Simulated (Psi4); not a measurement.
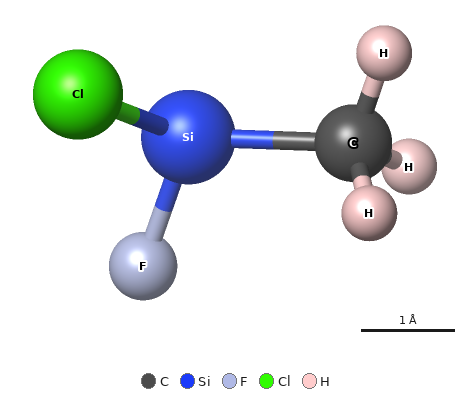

The structure (ball-and-stick view, seen at a tilt). Bond lengths as drawn: Cl–Si 2.03 Å, C–H 1.09 Å, C–Si 1.83 Å and F–Si 1.58 Å.

## Single-point calculation, with input and output: CH3ClFSi

- system: CH3ClFSi, multiplicity 2
- method: CAM-B3LYP/def2-SVP, UKS (Psi4 1.11)

Input file (ch3clfsi.in)
```
memory 1600 MB

molecule {
  0 2
  C     -1.52784357    -0.56502811     0.96791772
  Si     1.30504486     0.28610454    -0.82996771
  F      1.16444924    -0.78537018    -3.61731375
  Cl     1.81999523     4.07897384    -1.05994738
  H     -1.73306783    -2.61802657     1.03897142
  H     -1.39877528     0.15193398     2.89770604
  H     -3.21026674     0.23583782     0.08333692
  units bohr
  symmetry c1
}

set basis def2-SVP
set reference uks

e_tot, wfn = energy('cam-b3lyp', return_wfn=True)
print_variables()
```

Machine: 1 thread of AMD EPYC (Zen 5), 32 GiB of memory available, shared host.

Launch command:
```bash
psi4 -i ch3clfsi.in -o ch3clfsi.out -n 1
```

The program's output
```
Psi4 1.11 release

   => Loading Basis Set <=

    Name: DEF2-SVP
    Role: ORBITAL
    Keyword: BASIS

         ---------------------------------------------------------
                                   SCF
                              UKS Reference
                        1 Threads,   1525 MiB Core
         ---------------------------------------------------------

  ==> Geometry <==

    Molecular point group: c1
    Full point group: C1

    Geometry (in Bohr), charge = 0, multiplicity = 2:

       Center              X                  Y                   Z               Mass
    ------------   -----------------  -----------------  -----------------  -----------------
         C           -2.533860504013    -1.871572385504     2.136779519979    12.000000000000
         SI           0.299027925987    -1.020439735504     0.338894089979    27.976926534650
         F            0.158432305987    -2.091914455504    -2.448451950021    18.998403162730
         CL           0.813978295987     2.772429564496     0.108914419979    34.968852682000
         H           -2.739084764013    -3.924570845504     2.207833219979     1.007825032230
         H           -2.404792214013    -1.154610295504     4.066567839979     1.007825032230
         H           -4.216283674013    -1.070706455504     1.252198719979     1.007825032230

  Running in c1 symmetry.

  Rotational constants: A =      0.21795  B =      0.11524  C =      0.08096 [cm^-1]
  Rotational constants: A =   6533.82951  B =   3454.74173  C =   2427.20002 [MHz]
  Nuclear repulsion =  213.629027830111596

  Charge       = 0
  Multiplicity = 2
  Electrons    = 49
  Nalpha       = 25
  Nbeta        = 24

  ==> Algorithm <==

  SCF Algorithm Type is DF.
  DIIS enabled.
  MOM disabled.
  Fractional occupation disabled.
  Guess Type is SAD.
  Energy threshold   = 1.00e-06
  Density threshold  = 1.00e-06
  Integral threshold = 1.00e-12

  ==> Primary Basis <==

  Basis Set: DEF2-SVP
    Blend: DEF2-SVP
    Number of shells: 37
    Number of basis functions: 79
    Number of Cartesian functions: 83
    Spherical Harmonics?: true
    Max angular momentum: 2

  ==> DFT Potential <==

   => LibXC <=

    Version 7.1.2

   => Composite Functional: CAM-B3LYP <=

    CAM-B3LYP Hyb-GGA Exchange-Correlation Functional

    Deriv               =              1
    GGA                 =           TRUE
    Meta                =          FALSE

    Exchange Hybrid     =           TRUE
    MP2 Hybrid          =          FALSE

   => Exchange Functionals <=

    0.3500         Becke 88 [omega = 0.3300]
    0.4600   Short-range recipe for B88 functional - erf [omega = 0.3300]

   => Exact (HF) Exchange <=

    0.4600            HF,LR [omega = 0.3300]
    0.1900               HF

   => Correlation Functionals <=

    0.1900   Vosko, Wilk & Nusair (VWN5)
    0.8100   Lee, Yang & Parr

   => LibXC Density Thresholds  <==

    XC_HYB_GGA_XC_CAM_B3LYP:  1.00E-14

   => Molecular Quadrature <=

    Radial Scheme          =       TREUTLER
    Pruning Scheme         =           NONE
    Nuclear Scheme         =       TREUTLER

    Blocking Scheme        =         OCTREE
    BS radius alpha        =              1
    Pruning alpha          =              1
    Radial Points          =             75
    Spherical Points       =            302
    Total Points           =         150472
    Total Blocks           =           1190
    Max Points             =            256
    Max Functions          =             77
    Weights Tolerance      =       1.00E-15

   => Loading Basis Set <=

    Name: (DEF2-SVP AUX)
    Role: JKFIT
    Keyword: DF_BASIS_SCF

  ==> Integral Setup <==

  DFHelper Memory: AOs need 0.066 GiB; user supplied 0.859 GiB.
  SCF_SUBTYPE=INCORE selected. In-core MEM_DF algorithm will be used.
  Using in-core AOs.

  ==> MemDFJK: Density-Fitted J/K Matrices <==

    J tasked:                   Yes
    K tasked:                   Yes
    wK tasked:                  Yes
    Omega:                3.300E-01
    Memory [MiB]:               879
    Algorithm:                 Core
    Schwarz Cutoff:           1E-12
    Mask sparsity (%):       1.7625
    Fitting Condition:        1E-10

   => Auxiliary Basis Set <=

  Basis Set: (DEF2-SVP AUX)
    Blend: DEF2-UNIVERSAL-JKFIT
    Number of shells: 144
    Number of basis functions: 462
    Number of Cartesian functions: 552
    Spherical Harmonics?: true
    Max angular momentum: 4

  Cached 100.0% of DFT collocation blocks in 0.259 [GiB].

  Minimum eigenvalue in the overlap matrix is 1.1465231239E-02.
  Reciprocal condition number of the overlap matrix is 2.2040744441E-03.
    Using symmetric orthogonalization.

  ==> Pre-Iterations <==

  SCF Guess: Superposition of Atomic Densities via on-the-fly atomic UHF (no occupation information).

   -------------------------
    Irrep   Nso     Nmo
   -------------------------
     A         79      79
   -------------------------
    Total      79      79
   -------------------------

  ==> Iterations <==

                           Total Energy        Delta E     RMS |[F,P]|

   @DF-UKS iter SAD:  -888.70612303495159   -8.88706e+02   0.00000e+00
   @DF-UKS iter   1:  -888.95725539299451   -2.51132e-01   7.88306e-03 ADIIS/DIIS
   @DF-UKS iter   2:  -888.97972903261279   -2.24736e-02   7.60391e-03 ADIIS/DIIS
   @DF-UKS iter   3:  -889.13570682379395   -1.55978e-01   8.72784e-04 ADIIS/DIIS
   @DF-UKS iter   4:  -889.13723516548635   -1.52834e-03   3.20193e-04 ADIIS/DIIS
   @DF-UKS iter   5:  -889.13750974446850   -2.74579e-04   6.59357e-05 DIIS
   @DF-UKS iter   6:  -889.13752612897486   -1.63845e-05   1.44945e-05 DIIS
   @DF-UKS iter   7:  -889.13752752597088   -1.39700e-06   5.27440e-06 DIIS
   @DF-UKS iter   8:  -889.13752770662347   -1.80653e-07   1.66207e-06 DIIS
   @DF-UKS iter   9:  -889.13752773465012   -2.80266e-08   4.57119e-07 DIIS
  Energy and wave function converged.

  ==> Post-Iterations <==

   Electrons on quadrature grid:
      Nalpha   =   24.9999732016 ; deviation = -2.680e-05
      Nbeta    =   23.9999735884 ; deviation = -2.641e-05
      Ntotal   =   48.9999467900 ; deviation = -5.321e-05

   @Spin Contamination Metric:   1.324470384E-03
   @S^2 Expected:                7.500000000E-01
   @S^2 Observed:                7.513244704E-01
   @S   Expected:                5.000000000E-01
   @S   Observed:                5.000000000E-01

    Orbital Energies [Eh]
    ---------------------

    Alpha Occupied:

       1A   -101.570320     2A    -66.251959     3A    -24.758649
       4A    -10.267528     5A     -9.527531     6A     -7.294998
       7A     -7.289081     8A     -7.288511     9A     -5.418332
      10A     -3.782028    11A     -3.781617    12A     -3.777964
      13A     -1.256705    14A     -0.915121    15A     -0.801714
      16A     -0.615856    17A     -0.533587    18A     -0.530541
      19A     -0.516966    20A     -0.495582    21A     -0.486534
      22A     -0.433174    23A     -0.406110    24A     -0.393942
      25A     -0.265705

    Alpha Virtual:

      26A      0.092839    27A      0.096911    28A      0.110644
      29A      0.157012    30A      0.163825    31A      0.191721
      32A      0.228151    33A      0.397333    34A      0.425653
      35A      0.437966    36A      0.439085    37A      0.466351
      38A      0.549090    39A      0.553936    40A      0.624676
      41A      0.631274    42A      0.674148    43A      0.700196
      44A      0.709672    45A      0.723456    46A      0.734859
      47A      0.807452    48A      0.850873    49A      0.877678
      50A      0.895836    51A      0.908075    52A      0.962708
      53A      1.028683    54A      1.039525    55A      1.053917
      56A      1.276786    57A      1.300419    58A      1.317709
      59A      1.363188    60A      1.380102    61A      1.441384
      62A      1.581950    63A      1.768754    64A      1.803995
      65A      1.810616    66A      1.913857    67A      2.013031
      68A      2.017257    69A      2.291550    70A      2.484692
      71A      2.490844    72A      2.748910    73A      2.961935
      74A      2.963538    75A      3.136197    76A      3.140096
      77A      3.218698    78A      3.237570    79A      3.610409

    Beta Occupied:

       1A   -101.569505     2A    -66.248672     3A    -24.756245
       4A    -10.265422     5A     -9.526710     6A     -7.293501
       7A     -7.288031     8A     -7.287618     9A     -5.414038
      10A     -3.779044    11A     -3.776265    12A     -3.772102
      13A     -1.251502    14A     -0.909832    15A     -0.796129
      16A     -0.605231    17A     -0.529775    18A     -0.519600
      19A     -0.506671    20A     -0.489895    21A     -0.482913
      22A     -0.422453    23A     -0.397846    24A     -0.390589

    Beta Virtual:

      25A     -0.044413    26A      0.097794    27A      0.110693
      28A      0.124319    29A      0.159619    30A      0.165814
      31A      0.205757    32A      0.235799    33A      0.403222
      34A      0.441397    35A      0.446968    36A      0.457786
      37A      0.479507    38A      0.556271    39A      0.574709
      40A      0.637555    41A      0.638852    42A      0.686083
      43A      0.704721    44A      0.711562    45A      0.726886
      46A      0.744776    47A      0.813137    48A      0.856630
      49A      0.880767    50A      0.904078    51A      0.911181
      52A      0.970506    53A      1.034267    54A      1.047671
      55A      1.056602    56A      1.282682    57A      1.303142
      58A      1.319953    59A      1.367872    60A      1.384255
      61A      1.444091    62A      1.582773    63A      1.771406
      64A      1.805500    65A      1.811524    66A      1.917177
      67A      2.016877    68A      2.021494    69A      2.295828
      70A      2.487780    71A      2.494428    72A      2.751664
      73A      2.965012    74A      2.965729    75A      3.139959
      76A      3.143868    77A      3.224184    78A      3.240560
      79A      3.614798

    Final Occupation by Irrep:
              A
    DOCC [    24 ]
    SOCC [     1 ]
    NA   [    25 ]
    NB   [    24 ]

  @DF-UKS Final Energy:  -889.13752773465012

   => Energetics <=

    Nuclear Repulsion Energy =            213.6290278301115961
    One-Electron Energy =               -1654.0235911859035696
    Two-Electron Energy =                 601.3529106255776924
    DFT Exchange-Correlation Energy =     -50.0958750044358823
    Empirical Dispersion Energy =           0.0000000000000000
    VV10 Nonlocal Energy =                  0.0000000000000000
    Total Energy =                       -889.1375277346501207

  UHF NO Occupations:
  HONO-2 :   23  A 1.9999063
  HONO-1 :   24  A 1.9995427
  HONO-0 :   25  A 1.0000000
  LUNO+0 :   26  A 0.0004573
  LUNO+1 :   27  A 0.0000937
  LUNO+2 :   28  A 0.0000504
  LUNO+3 :   29  A 0.0000143

Computation Completed

Properties will be evaluated at   0.000000,   0.000000,   0.000000 [a0]

Properties computed using the SCF density matrix

 Multipole Moments:

 ------------------------------------------------------------------------------------
     Multipole            Electronic (a.u.)      Nuclear  (a.u.)        Total (a.u.)
 ------------------------------------------------------------------------------------

 L = 1.  Multiply by 2.5417464519 to convert [e a0] to [Debye]
 Dipole X            :          4.6689056           -5.1134109           -0.4445053
 Dipole Y            :          3.0373133           -3.3614057           -0.3240924
 Dipole Z            :         -4.3062916            4.9072717            0.6009802
 Magnitude           :                                                    0.8147380

 ------------------------------------------------------------------------------------

	total time  =          5 seconds =       0.08 minutes

  Variable Map:
  ----------------------------------------------------------------------------
  "CURRENT ENERGY"              =>    -889.137527734650
  "CURRENT REFERENCE ENERGY"    =>    -889.137527734650
  "DD SOLVATION ENERGY"         =>       0.000000000000
  "DFT FUNCTIONAL TOTAL ENERGY" =>    -889.137527734650
  "DFT TOTAL ENERGY"            =>    -889.137527734650
  "DFT VV10 ENERGY"             =>       0.000000000000
  "DFT XC ENERGY"               =>     -50.095875004436
  "GRID ELECTRONS ALPHA"        =>      24.999973201634
  "GRID ELECTRONS BETA"         =>      23.999973588373
  "GRID ELECTRONS TOTAL"        =>      48.999946790006
  "NUCLEAR REPULSION ENERGY"    =>     213.629027830112
  "ONE-ELECTRON ENERGY"         =>   -1654.023591185904
  "PCM POLARIZATION ENERGY"     =>       0.000000000000
  "PE ENERGY"                   =>       0.000000000000
  "SCF ITERATION ENERGY"        =>    -889.137527734650
  "SCF ITERATIONS"              =>       9.000000000000
  "SCF TOTAL ENERGY"            =>    -889.137527734650
  "TWO-ELECTRON ENERGY"         =>     601.352910625578
  "XC GRID RADIAL POINTS"       =>      75.000000000000
  "XC GRID SPHERICAL POINTS"    =>     302.000000000000
  "XC GRID TOTAL POINTS"        =>  150472.000000000000

  Array Variable Map:
  ----------------------------------------------------------------------------
  "CURRENT DIPOLE"              =>      -0.444505291315 ... 0.600980165310 1 by 3
  "SCF DIPOLE"                  =>      -0.444505291315 ... 0.600980165310 1 by 3
  "SCF TOTAL ENERGIES"          =>    -888.706123034952 ... -889.137527734650 1 by 10

    Psi4 run time: 0:00:04.53
```

Results in brief

| quantity | value |
| --- | --- |
| outcome | converged |
| total energy | −889.137528 hartree |
| basis functions | 79 |
| ⟨S²⟩ | 0.751 |
| dipole moment | 2.07 D |
| wall time | 5.4 s |
| peak memory | 0.55 GiB |
